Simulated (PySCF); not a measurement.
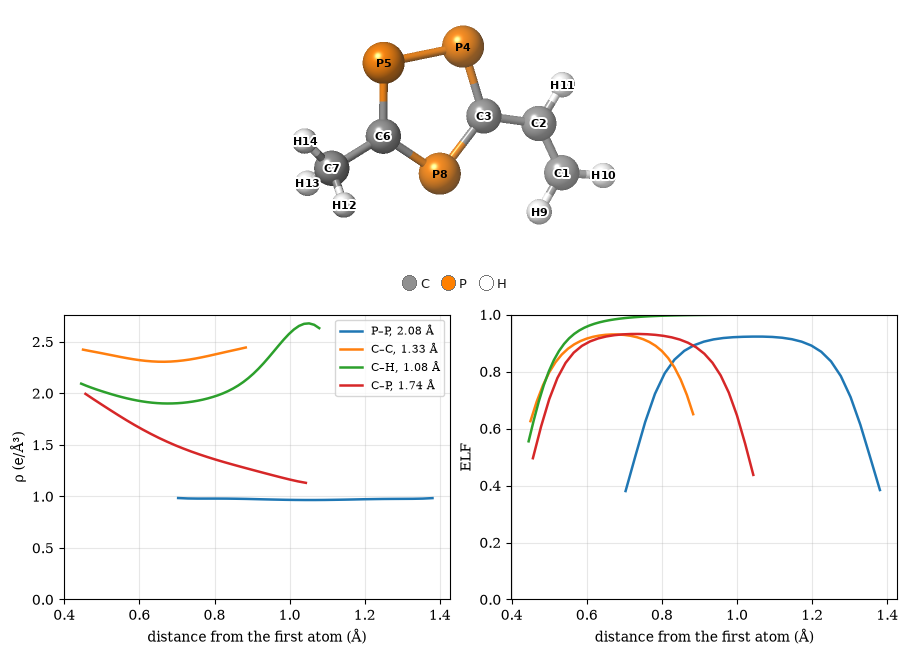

C5H6P3 (SMILES C=Cc1ppc(C)[p-]1) (charge −1). Electron density and electron localisation function along straight lines between neighbouring atoms. The curves leave out the atomic cores. The structure is drawn too.

Geometry: GFN2-xTB.

Computed with PySCF 2.14.0, B3LYP/def2-SVPD, SCF density, gas phase.

Input file:

```
{"job": {"kind": "uv", "xc": "B3LYP", "basis": "def2-SVPD", "nstates": 8, "ntriplets": 3}, "charge": -1, "multiplicity": 1}
C      3.081783    -0.370429    -0.005332
C      2.294641     0.546164    -0.568779
C      0.857093     0.593558    -0.482049
P      0.049683     1.897298    -1.328340
P     -1.923698     1.442336    -0.838497
C     -1.642884     0.023815     0.133718
C     -2.831860    -0.698705     0.718939
P     -0.048169    -0.599421     0.436651
H      2.661994    -1.174038     0.579323
H      4.156312    -0.347728    -0.107573
H      2.741559     1.344586    -1.154286
H     -2.654093    -0.949141     1.766174
H     -3.018621    -1.630273     0.179582
H     -3.724419    -0.078494     0.648304
```

Launched as:

```sh
OMP_NUM_THREADS=1 python probes_run.py task.json out
```

What can be read from the curves?

Answer. P–P (2.08 Å): the density is about 0.96 e/Å³ at the midpoint; the ELF peaks at about 0.90 between the atoms; a shared electron pair.
C–C (1.33 Å): ρ at the midpoint is about 2.3 e/Å³; the ELF peaks at about 0.95 between the atoms (a short, multiple covalent bond).
C–H (1.08 Å): ρ at the midpoint is about 2 e/Å³; the ELF climbs to about 1 towards the hydrogen, as it does in any bond to H: an ordinary covalent bond to hydrogen.
C–P (1.74 Å): ρ at the midpoint is about 1.3 e/Å³; the ELF peaks at about 0.95 between the atoms: a covalent bond.

The TDDFT B3LYP/def2-SVPD run behind this (14 atoms in its input) took 1.9 min of wall time on one thread (processor not recorded).
